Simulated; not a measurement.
B2BrFH2Si (SMILES F[B+]B[SiH-]Br)

Input file:

```
basis:
  gaussian:
    orbitals: def2-TZVPD
crystal:
  periodic: [false, false, false]
  atoms:
    - {symbol: B, position_ang: [-0.130662, 0.549107, -0.909399]}
    - {symbol: B, position_ang: [0.991160, 0.447874, -1.972730]}
    - {symbol: Br, position_ang: [-0.625651, -1.595423, 2.019834]}
    - {symbol: F, position_ang: [1.968171, 0.248217, -2.773598]}
    - {symbol: Si, position_ang: [0.376139, -0.880501, 0.165089]}
    - {symbol: H, position_ang: [-1.058371, 1.292310, -0.771782]}
    - {symbol: H, position_ang: [1.549368, -1.764849, -0.072251]}
hamiltonian:
  xc: pbe0
output:
  forces: true
  orbitals: {seedname: orbitals}
```

Run with:

```sh
dft run input.yaml --threads 2 --pin off --max-ram 4350MiB --events-out events.jsonl --progress --plain --runs-dir runs
```

Geometry: B3LYP-D3(BJ)/def2-SVP.

The calculation used isolated molecule in a Gaussian basis; Kohn-Sham density functional theory, functional PBE0.

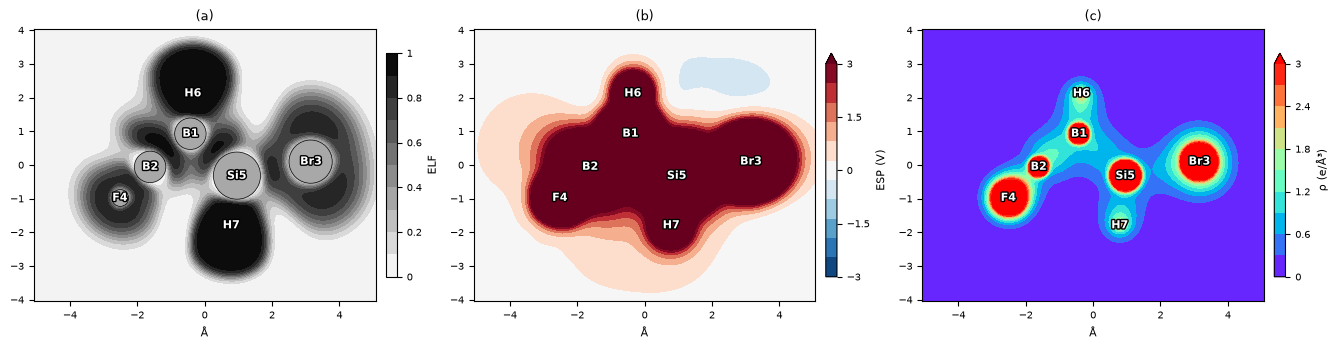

Figure 1. (a) ELF; (b) molecular electrostatic potential; (c) electron density on the molecular plane. Grey discs cover the atomic cores in the ELF map.

Q: Read the bonding off the picture.

A:
- The plane passes through B, Br, F, Si and H nuclei.
- B–F (1.28 Å): ρ at the midpoint is about 2.5 e/Å³; the ELF peaks at about 0.85 between the atoms, as expected for a polar covalent bond.
- B–B (1.55 Å): ρ is about 1.2 e/Å³ halfway; the ELF peaks at about 0.95 between the atoms, as expected for localised, covalent bonding.
- Si–B (1.86 Å): the density is about 0.85 e/Å³ at the midpoint; the ELF peaks at about 0.90 between the atoms (a covalent bond).
- Si–Br (2.23 Å): the density is about 0.76 e/Å³ at the midpoint; the ELF peaks at about 0.85 between the atoms; a polar covalent bond.
- B–H (1.20 Å): the density is about 1.2 e/Å³ at the midpoint; the ELF climbs to about 1 towards the hydrogen, as it does in any bond to H (a covalent bond by its length).
- The ELF also peaks beside F4 and Br3, away from the bonds: lone-pair regions.
- In this plane, outside the dense part of the molecule, the potential is most negative (−0.3 V) near Br3.

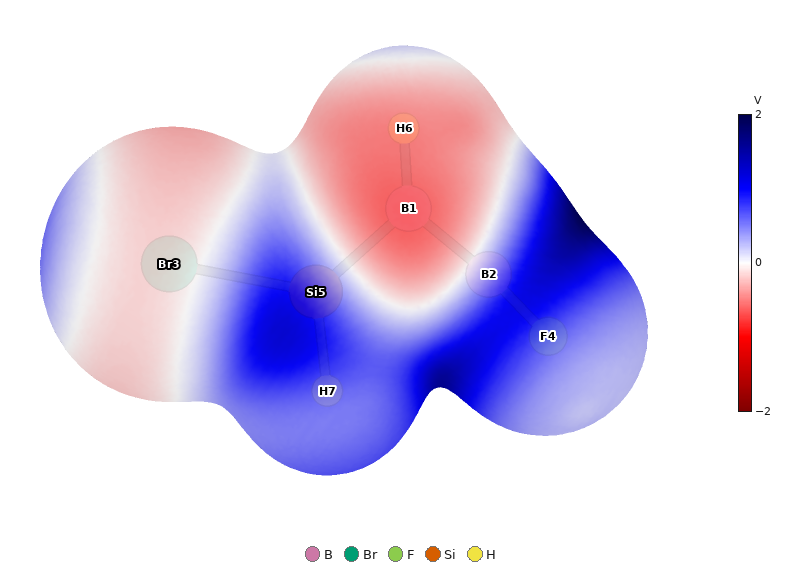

Figure 2. The molecular electrostatic potential painted on the density surface at 0.002 e/bohr³, seen across its widest extent; the colour scale runs from red (negative) to blue (positive).

Q: Which sites attract a positive test charge, and which a negative one?

A: A positive charge is drawn to the negative regions and a negative charge to the positive ones. The most negative region (about −0.6 V) lies over H6, the most positive (about +1.8 V) over B2. Br3 shows a σ-hole: about +0.6 V at the tip opposite its bond, against about −0.2 V on its flanks.

Q: How polar is the molecule by this calculation?

A: Its dipole moment is 1.63 D.

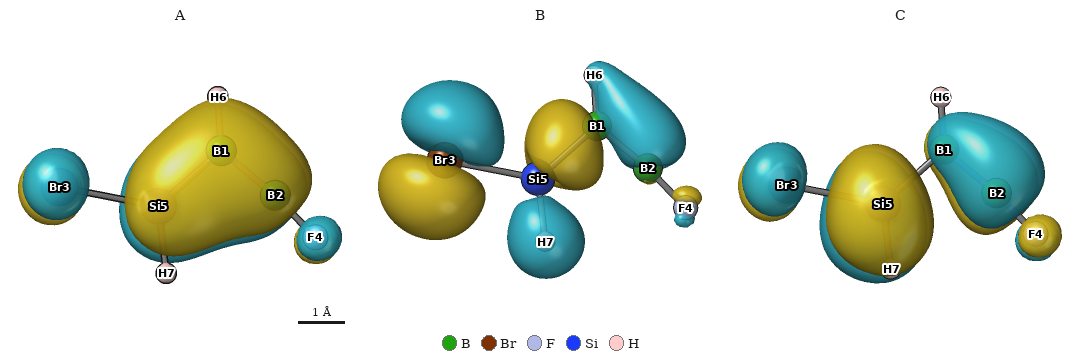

Figure 3. Three frontier orbitals at ±0.08 Å⁻³ᐟ² (yellow and cyan are the two phases), in no order.

Q: Order the three orbitals by energy and name them.

A: B is the HOMO−1 (−8.45 eV). Its weight (Hirshfeld) is mainly on Br3 (about 55 %), Si5 (about 15 %), B1 (about 15 %), H7 (about 5 %) and B2 (about 5 %); it is symmetric in the molecular plane (an in-plane orbital: σ, lone-pair or in-plane π type). A is the HOMO (−6.41 eV). Its weight (Hirshfeld) is mainly on B1 (about 35 %), Si5 (about 30 %), B2 (about 20 %) and Br3 (about 5 %); it changes sign across the molecular plane (π type); π-bonding across B1–B2 and B1–Si5. C is the LUMO (−2.05 eV). Its weight (Hirshfeld) is mainly on Si5 (about 45 %), B2 (about 25 %), B1 (about 10 %) and Br3 (about 10 %); it changes sign across the molecular plane (π type); π-bonding across B1–B2.

Q: What is the HOMO–LUMO gap?

A: 4.36 eV between the orbital energies.

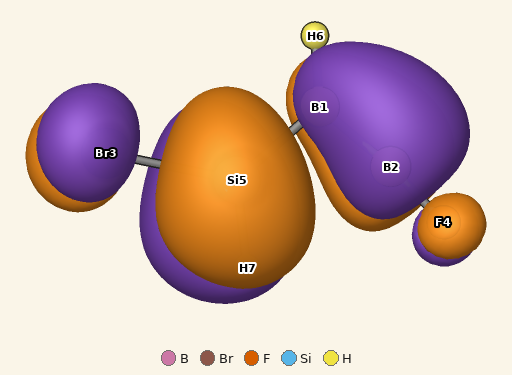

Figure 4. One frontier orbital at ±0.06 Å⁻³ᐟ² (orange and purple are the two phases), seen across its widest extent.

Q: Which orbital is it: HOMO or LUMO?

A: The LUMO, at −2.05 eV. By Hirshfeld shares it lies mainly on Si5 (about 45 %), B2 (about 25 %), B1 (about 10 %) and Br3 (about 10 %); it changes sign across the molecular plane (π type); π-bonding across B1–B2.

The run behind this (7 atoms in its input) took 10 s on 2 threads of Intel Xeon Platinum 8259CL (Skylake/Cascade Lake). The host was shared, and the program was a development build.
